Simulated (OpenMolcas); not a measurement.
## Single-point calculation, with input and output: SiH$_{2}$O$_{2}$F (part 1 of 2)

System: SiH$_{2}$O$_{2}$F, multiplicity 2, SMILES O[Si](O)F.
Method: CASPT2/ANO-RCC-VDZP, DKH2 (OpenMolcas 26.06).

The geometry comes from this level: PBE0-D4/def2-TZVP.

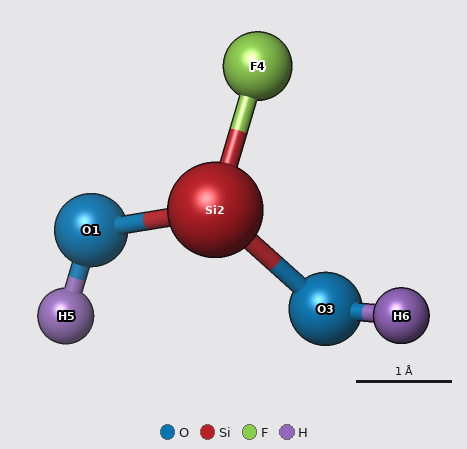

**Figure 1.** The input geometry (ball-and-stick view, seen at an oblique angle; atoms are numbered from 1 in the order of the input).

Input
```
&gateway
  coord
  6
  angstrom
  O       -0.887300       1.032000      -0.626300
  Si       0.382900       0.026200      -0.446500
  O        0.346300      -0.560700       1.083400
  F        0.159400      -1.133900      -1.516300
  H       -1.051600       1.658800       0.081100
  H        1.092300      -1.086600       1.378500
  basis=ANO-RCC-VDZP
  group=NoSym
  ricd

&seward

&rasscf
  fileorb=$CurrDir/step2.RasOrb
  spin=2
  nactel=9 0 0
  inactive=16
  ras2=9
  orblisting=Nothing

&caspt2
  ipea=0
  sig1=0.2
```

Machine: 1 thread of Intel Xeon (Granite Rapids), 64 GiB of memory available, shared host.

Launched with:
```bash
export MOLCAS_MEM=1860
pymolcas step10.inp > step10.log
```

The program's output
```
--- Start Module: gateway ---

                                              &GATEWAY

                       available to each process: 1.9 GB of memory, 1 thread

++    Symmetry information:
      ---------------------

                    Character Table for C1

                             E
                    a        1  x, y, xy, Rz, z, xz, Ry, yz, Rx, I
--

++    Basis set information:
      ----------------------

      Basis set label: O.ANO-RCC...3S2P1D.

      Electronic valence basis set:
      ------------------
      Associated Effective Charge   8.000000 au
      Associated Actual Charge      8.000000 au
      Nuclear Model: Point charge

      Shell  nPrim  nBasis  Cartesian Spherical Contaminant
         s      14       3        X
         p       9       2        X
         d       4       1                 X

      Basis set label: SI.ANO-RCC...4S3P1D.

      Electronic valence basis set:
      ------------------
      Associated Effective Charge  14.000000 au
      Associated Actual Charge     14.000000 au
      Nuclear Model: Point charge

      Shell  nPrim  nBasis  Cartesian Spherical Contaminant
         s      17       4        X
         p      12       3        X
         d       5       1                 X

      Basis set label: O.ANO-RCC...3S2P1D.

      Electronic valence basis set:
      ------------------
      Associated Effective Charge   8.000000 au
      Associated Actual Charge      8.000000 au
      Nuclear Model: Point charge

      Shell  nPrim  nBasis  Cartesian Spherical Contaminant
         s      14       3        X
         p       9       2        X
         d       4       1                 X

      Basis set label: F.ANO-RCC...3S2P1D.

      Electronic valence basis set:
      ------------------
      Associated Effective Charge   9.000000 au
      Associated Actual Charge      9.000000 au
      Nuclear Model: Point charge

      Shell  nPrim  nBasis  Cartesian Spherical Contaminant
         s      14       3        X
         p       9       2        X
         d       4       1                 X

      Basis set label: H.ANO-RCC...2S1P.

      Electronic valence basis set:
      ------------------
      Associated Effective Charge   1.000000 au
      Associated Actual Charge      1.000000 au
      Nuclear Model: Point charge

      Shell  nPrim  nBasis  Cartesian Spherical Contaminant
         s       8       2        X
         p       4       1        X
--

++    Molecular structure info:
      -------------------------

                    ************************************************
                    **** Cartesian Coordinates / bohr, angstrom ****
                    ************************************************

     Center  Label                x              y              z                     x              y              z
        1      O1              -1.676754       1.950197      -1.183535             -0.887300       1.032000      -0.626300
        2      SI2              0.723576       0.049511      -0.843763              0.382900       0.026200      -0.446500
        3      O3               0.654412      -1.059569       2.047329              0.346300      -0.560700       1.083400
        4      F4               0.301222      -2.142760      -2.865392              0.159400      -1.133900      -1.516300
        5      H5              -1.987236       3.134678       0.153257             -1.051600       1.658800       0.081100
        6      H6               2.064148      -2.053376       2.604987              1.092300      -1.086600       1.378500

                    ***************************************
                    *    InterNuclear Distances / bohr    *
                    ***************************************

               1 O1            2 SI2           3 O3            4 F4            5 H5            6 H6
    1 O1       0.000000
    2 SI2      3.080526        0.000000
    3 O3       4.993147        3.097298        0.000000
    4 F4       4.846992        3.011880        5.043102        0.000000
    5 H5       1.812845        4.226205        5.306366        6.496201        0.000000
    6 H6       6.661521        4.255954        1.812730        5.748125        7.024286        0.000000

                    *******************************************
                    *    InterNuclear Distances / angstrom    *
                    *******************************************

               1 O1            2 SI2           3 O3            4 F4            5 H5            6 H6
    1 O1       0.000000
    2 SI2      1.630144        0.000000
    3 O3       2.642260        1.639020        0.000000
    4 F4       2.564918        1.593818        2.668694        0.000000
    5 H5       0.959316        2.236411        2.808008        3.437642        0.000000
    6 H6       3.525125        2.252154        0.959255        3.041777        3.717092        0.000000
--

            Nuclear Potential Energy            177.53181228 au

--- Stop Module: gateway /rc=_RC_ALL_IS_WELL_ ---

--- Start Module: seward ---

                                              &SEWARD

                       available to each process: 1.9 GB of memory, 1 thread

               SEWARD will generate:
                  Multipole Moment integrals up to order  2
                  Kinetic Energy integrals
                  Nuclear Attraction integrals (point charge)
                  One-Electron Hamiltonian integrals
                  Velocity integrals
                  Relativistic Douglas-Kroll-Hess integrals:
                    - Parametrization         : EXP
                    - DKH order of Hamiltonian: 2
                    - DKH order of Properties : 0
                         - multipole moment operators
                         - electric potential operators
                         - contact operators
                  Orbital angular momentum around (  0.1197  -0.2962  -0.7588 )
                  Velocity quadrupole around (  0.1197  -0.2962  -0.7588 )
                  Atomic mean-field integrals
                  RI decomposed two-electron repulsion integrals stored Cholesky style
                   - acCD auxiliary basis
                   - CD Threshold:   1.00E-04

                   Integrals are discarded if absolute value <: 1.00E-14
                   Integral cutoff threshold is set to       <: 1.00E-16

            Nuclear Potential Energy            177.53181228 au

      Basis set specifications :
      Symmetry species         a
      Basis functions           70

--- Stop Module: seward /rc=_RC_ALL_IS_WELL_ ---
--- Module seward spent 1 second ---

--- Start Module: rasscf ---

                                              &RASSCF

                       available to each process: 1.9 GB of memory, 1 thread

      Header of the ONEINT file:
      --------------------------

      OrdInt status: non-squared

      Cartesian coordinates in angstrom:
      -----------------------------------------------------
      No.  Label        X            Y            Z
      -----------------------------------------------------
       1   O1        -0.88730000   1.03200000  -0.62630000
       2   SI2        0.38290000   0.02620000  -0.44650000
       3   O3         0.34630000  -0.56070000   1.08340000
       4   F4         0.15940000  -1.13390000  -1.51630000
       5   H5        -1.05160000   1.65880000   0.08110000
       6   H6         1.09230000  -1.08660000   1.37850000
      -----------------------------------------------------
      Nuclear repulsion energy =  177.53181228

++    Wave function specifications:
      -----------------------------

      Number of closed shell electrons          32
      Number of electrons in active shells       9
      Max number of holes in RAS1 space          0
      Max nr of electrons in RAS3 space          0
      Number of inactive orbitals               16
      Number of active orbitals                  9
      Number of secondary orbitals              45
      Spin quantum number                      0.5
      State symmetry                             1
--

++    Orbital specifications:
      -----------------------

      Symmetry species                           1
                                                 a
      Frozen orbitals                            0
      Inactive orbitals                         16
      Active orbitals                            9
      RAS1 orbitals                              0
      RAS2 orbitals                              9
      RAS3 orbitals                              0
      Secondary orbitals                        45
      Deleted orbitals                           0
      Number of basis functions                 70
--

++    CI expansion specifications:
      ----------------------------

      Number of CSFs                          8820
      Number of determinants                 15876
      Number of root(s) required                 1
      Root chosen for geometry opt.              1
      CI root used                               1

      highest root included in the CI            1
      max. size of the explicit Hamiltonian    200
--

++    Optimization specifications:
      ----------------------------

      RASSCF algorithm: LK RI/DF
      Maximum number of macro iterations       200
      Maximum number of SX iterations          100
      Threshold for RASSCF energy            1.000E-08
      Threshold for max MO rotation          1.000E-01
      Threshold for max BLB element          1.000E-04
      Level shift parameter                  5.000E-01
      Make Quasi-Newton update
--

      The MO-coefficients are taken from the file:
      step2.RasOrb
      Title: RASSCF average (pseudo-natural) orbitals

      Total molecular charge    0.00

      ************************************************************************************************************************
      *                                            Wave function control section                                             *
      ************************************************************************************************************************

                                         RASSCF iterations: Energy and convergence statistics
                                         ----------------------------------------------------

          iter iter root      energy       change     param      element    value   shift minimum  type update hh:mm:ss
 Nr of preliminary CI iterations:   5
        1   1    5    1  -540.36960548    0.00E+00  -6.58E-05   13  40 1  3.68E-05   0.26   0.00    SX    NO    0:00:00
        2   1    5    1  -540.36960550   -2.07E-08* -4.95E-05   19  28 1  1.29E-05   0.26   0.00    SX    NO    0:00:00
        3   1    4    1  -540.36960551   -3.74E-09  -4.02E-05   19  28 1  6.74E-06   0.26   0.00    SX    NO    0:00:00
        4   6    5    1  -540.36960667   -1.16E-06* -4.62E-05   10  21 1  2.74E-05   0.26   0.00    SX    NO    0:00:00
        5   1    5    1  -540.36960668   -8.58E-09  -6.45E-05   13  40 1 -2.41E-05   0.26   1.44    QN   YES    0:00:00
      Convergence after  5 iterations
        6   3    5    1  -540.36960668   -4.86E-09  -6.45E-05   11  52 1 -1.35E-05   0.26   1.44    QN   YES    0:00:00
```

The OpenMolcas run behind this (6 atoms in its input) took 6.9 s of wall time on one thread of Intel Xeon 6975P-C (Granite Rapids). The machine was shared, so the time is rough.
